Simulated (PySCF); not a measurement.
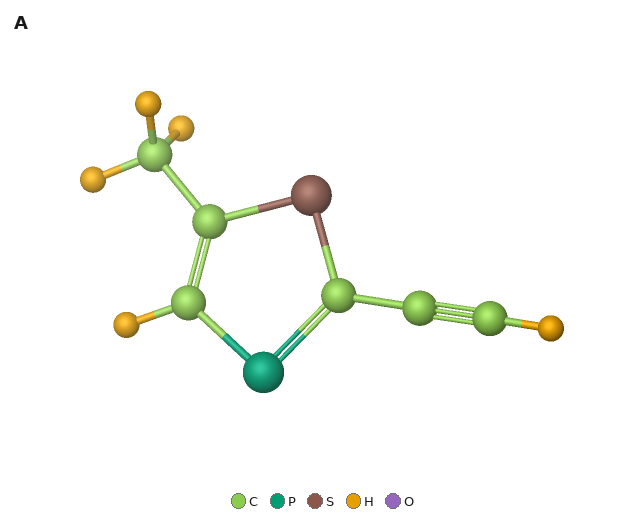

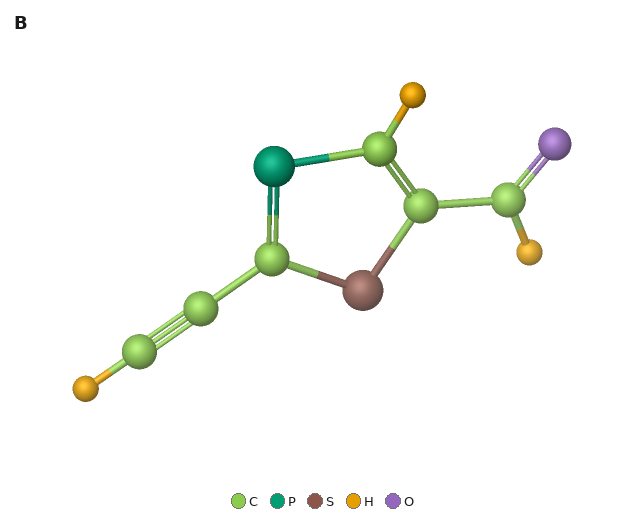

Two related species, optimised with GFN2-xTB; properties computed with PySCF 2.14.0. Both: charge 0, singlet.

Question: Identify both.

Answer: A is C6H5PS (C#Cc1pcc(C)s1), B is C6H3OPS (C#Cc1pcc(C=O)s1).

Compare them. With CAM-B3LYP/def2-SVPD: dipole moment (D), HOMO–LUMO gap (eV), HOMO energy (Kohn–Sham orbital) (eV), lowest vertical singlet excitation (eV), mean static polarisability (bohr³). With GFN2-xTB: mean S–C length (Å).

```tsv
quantity	A	B
dipole moment (D)	2.16	2.84
HOMO–LUMO gap (eV)	6.62	6.34
HOMO energy (Kohn–Sham orbital) (eV)	−7.59	−8.24
lowest vertical singlet excitation (eV)	4.09	3.70
mean static polarisability (bohr³)	116.2	123.2
mean S–C length (Å)	1.736	1.730
```

Each is one conformer, and no frequency run is at hand to confirm it as a minimum.

The geometry is semi-empirical. Around P such bond lengths and angles can be off by a tenth of an ångström or more and by several degrees, and values that hang on the shape move with them.

Run times: of two timed runs behind this (TDDFT CAM-B3LYP/def2-SVPD; inputs of 12 to 13 atoms), the shorter took 52 s of wall time and the longer 58 s, on one thread of Arm Neoverse V1 or Arm Neoverse V2. The hosts were shared, so the times are rough.
